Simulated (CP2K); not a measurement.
**GFN2-xTB run of C4H8Si (SMILES CC1=C([SiH3])C1)**

Aim: the vertical electron affinity of C4H8Si at GFN2-xTB, from 2 runs. 

The calculation is run with CP2K 2026.2.

1 further run of the same task is left out (set aside as unsound or not needed).

### 1 The structure to begin with

C4H8Si has 13 atoms, charge 0, and is taken as a singlet. SMILES: `CC1=C([SiH3])C1`. The shape comes from a force field and isn't a relaxed structure.

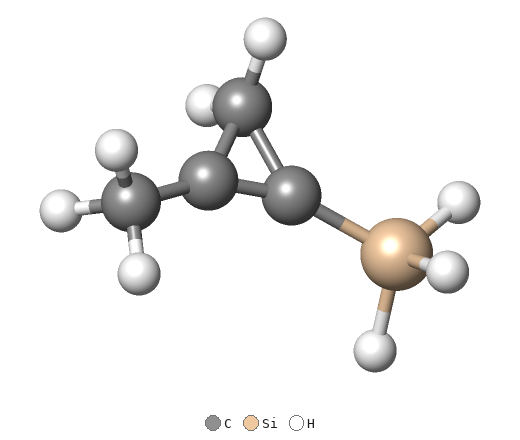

Viewed from a chosen angle; carbon grey, silicon light orange, hydrogen white.

### 2 Energy and forces at GFN2-xTB

Contents of gas.inp:

```
&FORCE_EVAL
   METHOD QS
   &DFT
      CHARGE 0
      MULTIPLICITY 1
      &QS
         METHOD XTB
         EPS_DEFAULT 1.0E-10
         &XTB
            GFN_TYPE TBLITE
            &TBLITE
               METHOD GFN2
            &END TBLITE
            CHECK_ATOMIC_CHARGES F
         &END XTB
      &END QS
      &POISSON
         PERIODIC NONE
         POISSON_SOLVER ANALYTIC
      &END POISSON
      &SCF
         SCF_GUESS ATOMIC
         EPS_SCF 1.0E-06
         MAX_SCF 150
         ADDED_MOS 4
         &DIAGONALIZATION
            ALGORITHM STANDARD
         &END DIAGONALIZATION
         &MIXING
            METHOD DIRECT_P_MIXING
            ALPHA 0.4
         &END MIXING
         &SMEAR ON
            METHOD FERMI_DIRAC
            ELECTRONIC_TEMPERATURE [K] 300
         &END SMEAR
      &END SCF
      &PRINT
         &MOMENTS
            PERIODIC F
            REFERENCE COM
            MAX_MOMENT 1
         &END MOMENTS
         &MO ON
            ENERGIES T
            OCCUPATION_NUMBERS T
            NDIGITS 6
            &EACH
               QS_SCF 0
            &END EACH
            ADD_LAST NUMERIC
         &END MO
         &HIRSHFELD OFF
         &END HIRSHFELD
      &END PRINT
   &END DFT
   &SUBSYS
      &CELL
         ABC [angstrom] 14.5 14.2 14.9
         PERIODIC NONE
      &END CELL
      &COORD
         SCALED T
         C    0.39834828   0.56660211   0.60280201
         C    0.48109310   0.53254577   0.56967450
         C    0.53292759   0.49232042   0.51113758
         Si   0.56358966   0.44032746   0.41138591
         C    0.57539655   0.52084859   0.59552685
         H    0.40080345   0.64615845   0.61646644
         H    0.37546552   0.53397535   0.66378859
         H    0.34310690   0.56165845   0.55161409
         H    0.65689310   0.41153873   0.40818456
         H    0.50190690   0.35384155   0.39919799
         H    0.53962414   0.50358099   0.33621141
         H    0.59134828   0.46750352   0.64637919
         H    0.61508621   0.58515141   0.59506376
      &END COORD
   &END SUBSYS
   &PRINT
      &FORCES ON
      &END FORCES
   &END PRINT
&END FORCE_EVAL

&GLOBAL
   PROJECT gas
   RUN_TYPE ENERGY_FORCE
   PRINT_LEVEL MEDIUM
&END GLOBAL
```

Started as:

```
OMP_NUM_THREADS=1 cp2k.psmp gas.inp > gas.out
```

Output, shortened:

```text
CP2K| version string:                                       CP2K version 2026.2
[...]
 GLOBAL| Method name                                                        CP2K
[...]
 GLOBAL| Run type                                                   ENERGY_FORCE
[...]
                             - Atoms:                                         13
[...]
                             - Spherical basis functions:                     33
[...]
 Number of electrons:                                                         28
[...]
  *** SCF run converged in    16 steps ***
[...]
  Fermi energy:                                                -0.26609592240014
[...]
 TB_DIPOLE| Moment [Debye]         -0.76933326       0.49116411       0.32752377
 TB_DIPOLE| Derivative [a.u.]       0.00000000       0.00000000       0.00000000
[...]
 ENERGY| Total FORCE_EVAL ( QS ) energy [hartree]            -14.253214527097798
 FORCES| Atomic forces [hartree/bohr]
 FORCES|   Atom     x               y               z               |f|
 FORCES|      1 -6.25775332E-02  5.53610843E-02 -2.37684943E-03   8.35849671E-02
 FORCES|      2 -1.12409656E-02 -2.88554731E-03 -1.87405501E-03   1.17557549E-02
 FORCES|      3 -1.64743172E-02  1.29962963E-02  2.20632827E-02   3.04482395E-02
 FORCES|      4 -1.37340101E-02 -4.74517960E-02 -8.78040963E-02   1.00746490E-01
 FORCES|      5  4.30464555E-02  5.51959296E-03  4.56997083E-02   6.30232225E-02
 FORCES|      6  5.33768412E-03 -2.42540031E-02 -4.32472320E-05   2.48344399E-02
 FORCES|      7 -9.09135117E-04 -5.96432540E-03  9.32180771E-03   1.11038643E-02
 FORCES|      8  2.44310248E-03 -5.00635738E-03  6.43326604E-03   8.50995158E-03
 FORCES|      9  2.04896823E-02 -4.64716163E-03 -5.90255639E-05   2.10101565E-02
 FORCES|     10  9.83816130E-03  1.07593927E-02  1.46330854E-03   1.46524818E-02
 FORCES|     11  2.85452247E-03 -6.59326688E-04  1.23332762E-03   3.17869584E-03
 FORCES|     12  7.07938806E-03  7.04863429E-03 -1.95290622E-03   1.01791367E-02
 FORCES|     13  1.38469650E-02 -8.16483138E-04  7.89547877E-03   1.59606914E-02
[...]
```

Wall time 0.37 s (1 thread of Arm Neoverse V1, shared host).

### 3 The doublet anion

Contents of job.inp:

```
&GLOBAL
  PROJECT job
  RUN_TYPE ENERGY_FORCE
  PRINT_LEVEL MEDIUM
&END GLOBAL
&FORCE_EVAL
  METHOD Quickstep
  &DFT
    CHARGE -1
    MULTIPLICITY 2
    LSD T
    &QS
      METHOD XTB
      EPS_DEFAULT 1.0E-10
      &XTB
        GFN_TYPE TBLITE
        &TBLITE
          METHOD GFN2
        &END TBLITE
        CHECK_ATOMIC_CHARGES F
      &END XTB
    &END QS
    &POISSON
      PERIODIC NONE
      POISSON_SOLVER ANALYTIC
    &END POISSON
    &SCF
      SCF_GUESS ATOMIC
      EPS_SCF 1.0E-06
      MAX_SCF 150
      ADDED_MOS 2
      &DIAGONALIZATION
        ALGORITHM STANDARD
      &END DIAGONALIZATION
      &MIXING
        METHOD DIRECT_P_MIXING
        ALPHA 0.4
      &END MIXING
      &SMEAR ON
        METHOD FERMI_DIRAC
        ELECTRONIC_TEMPERATURE [K] 300
      &END SMEAR
    &END SCF
    &PRINT
      &MOMENTS
        PERIODIC F
        REFERENCE COM
        MAX_MOMENT 1
      &END MOMENTS
      &MO ON
        ENERGIES T
        OCCUPATION_NUMBERS T
        NDIGITS 6
        &EACH
          QS_SCF 0
        &END EACH
        ADD_LAST NUMERIC
      &END MO
      &HIRSHFELD OFF
      &END HIRSHFELD
    &END PRINT
  &END DFT
  &SUBSYS
    &CELL
      ABC [angstrom] 14.5 14.2 14.9
      PERIODIC NONE
    &END CELL
    &COORD
      SCALED T
      C    0.39834828   0.56660211   0.60280201
      C    0.48109310   0.53254577   0.56967450
      C    0.53292759   0.49232042   0.51113758
      Si   0.56358966   0.44032746   0.41138591
      C    0.57539655   0.52084859   0.59552685
      H    0.40080345   0.64615845   0.61646644
      H    0.37546552   0.53397535   0.66378859
      H    0.34310690   0.56165845   0.55161409
      H    0.65689310   0.41153873   0.40818456
      H    0.50190690   0.35384155   0.39919799
      H    0.53962414   0.50358099   0.33621141
      H    0.59134828   0.46750352   0.64637919
      H    0.61508621   0.58515141   0.59506376
    &END COORD
  &END SUBSYS
  &PRINT
    &FORCES ON
    &END FORCES
  &END PRINT
&END FORCE_EVAL
```

Started as:

```
OMP_NUM_THREADS=1 cp2k.psmp -i job.inp -o job.out
```

Output, shortened:

```text
CP2K| version string:                                       CP2K version 2026.2
[...]
 GLOBAL| Method name                                                        CP2K
[...]
 GLOBAL| Run type                                                   ENERGY_FORCE
[...]
                             - Atoms:                                         13
[...]
                             - Spherical basis functions:                     33
[...]
 Number of electrons:                                                         15
[...]
  *** SCF run converged in    21 steps ***
[...]
  Fermi energy:                                                -0.00407002401634
[...]
 TB_DIPOLE| Moment [Debye]         -0.78167331       0.90586996       1.30045732
 TB_DIPOLE| Derivative [a.u.]       0.00000000       0.00000000       0.00000000
[...]
 ENERGY| Total FORCE_EVAL ( QS ) energy [hartree]            -14.374408516543896
 FORCES| Atomic forces [hartree/bohr]
 FORCES|   Atom     x               y               z               |f|
 FORCES|      1 -5.05189157E-02  4.59560920E-02 -5.72309835E-03   6.85337661E-02
 FORCES|      2 -4.37602909E-02  2.23555510E-02  3.57956302E-02   6.07952371E-02
 FORCES|      3  3.73791758E-02 -3.07480296E-02 -4.30423476E-02   6.47710414E-02
 FORCES|      4 -1.17841585E-02 -1.59238652E-02 -2.88440215E-02   3.49916197E-02
 FORCES|      5  2.78437751E-02  4.87944573E-03  3.60653940E-02   4.58235469E-02
 FORCES|      6 -9.58648881E-04 -8.54551857E-03  4.54862509E-03   9.72804634E-03
 FORCES|      7 -8.68835090E-03 -6.69664503E-03  1.70785367E-02   2.02980027E-02
 FORCES|      8  4.66618751E-04 -5.00688821E-03  5.35213006E-03   7.34383815E-03
 FORCES|      9  2.34155885E-02 -7.31876527E-03 -3.22706957E-03   2.47440515E-02
 FORCES|     10 -6.41935241E-04 -4.64976081E-03 -1.22777234E-02   1.31443846E-02
 FORCES|     11 -2.88674083E-03 -7.05792243E-04 -1.84109650E-02   1.86492640E-02
 FORCES|     12  1.09724394E-02  3.27599255E-03  3.29491862E-03   1.19156637E-02
 FORCES|     13  1.91614434E-02  3.12818368E-03  9.38999064E-03   2.15666032E-02
[...]
```

It took 0.39 s on 1 thread of Arm Neoverse V1, shared host.

### 4 What came out

Level: GFN2-xTB.

| quantity | value |
| --- | --- |
| singlet C4H8Si: total energy | -14.25321 Eh |
| singlet C4H8Si: dipole moment (from atomic charges alone) | 0.97 D |
| singlet C4H8Si: HOMO energy | -10.10 eV |
| singlet C4H8Si: LUMO energy | -6.34 eV |
| singlet C4H8Si: HOMO–LUMO gap | 3.76 eV |
| singlet C4H8Si: largest force on an atom | 5.181 eV/Å |
| doublet anion: total energy | -14.37441 Eh |
| doublet anion: HOMO energy (highest over α and β) | -0.27 eV |
| doublet anion: LUMO energy (lowest over α and β) | 0.05 eV |
| doublet anion: largest force on an atom | 3.524 eV/Å |
| vertical electron affinity (to the doublet anion) | 3.298 eV |

At fixed nuclei the extra electron is bound by 3.30 eV (318 kJ/mol). The largest force (singlet C4H8Si) is 5.18 eV/Å: the shape isn't a stationary point for this species at this level. A minimal valence basis can't be trusted even for the sign of an electron affinity. xTB total energies overstate such differences by several eV unless an empirical shift is taken off; none is applied here. The dipole (singlet C4H8Si) comes from point charges on the atoms alone, without atomic dipoles, so it is partial.
